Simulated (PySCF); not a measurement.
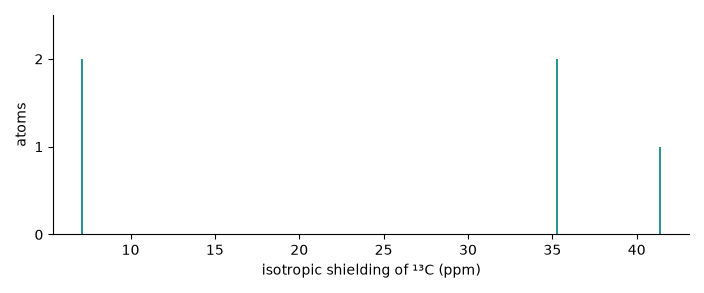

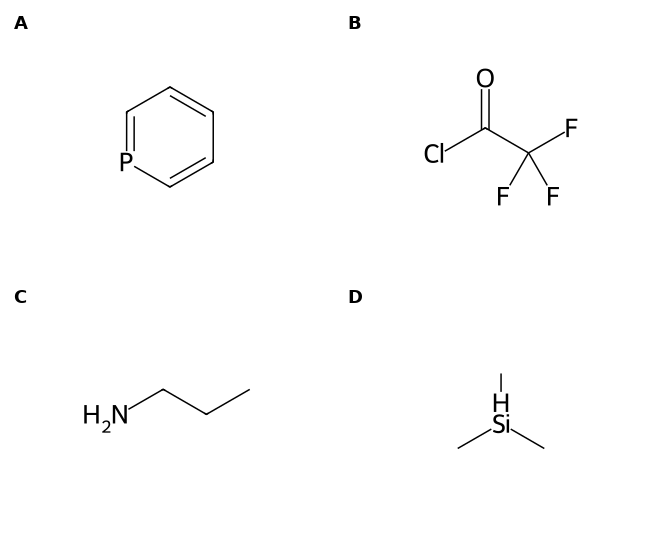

The sticks are computed shieldings of one of the molecules, for one fixed geometry (PBE0-D3(BJ)/def2-SVP) with near-equal lines merged to their mean. Low shielding means a high chemical shift. Method: GIAO CAM-B3LYP/pcSseg-2 NMR shielding, non-relativistic, gas phase (PySCF 2.14.0).

**Match the spectrum to a structure.**

A, `c1ccpcc1`. Its 5 C atoms give lines at 7.1 (2 atoms), 35.3 (2 atoms), 41.4 ppm.

Run times: 4 timed runs behind this (CAM-B3LYP/pcSseg-2 NMR shielding) took 28 to 43 s of wall time each, on one thread of Arm Neoverse V1 or Arm Neoverse V2. Shared hosts.
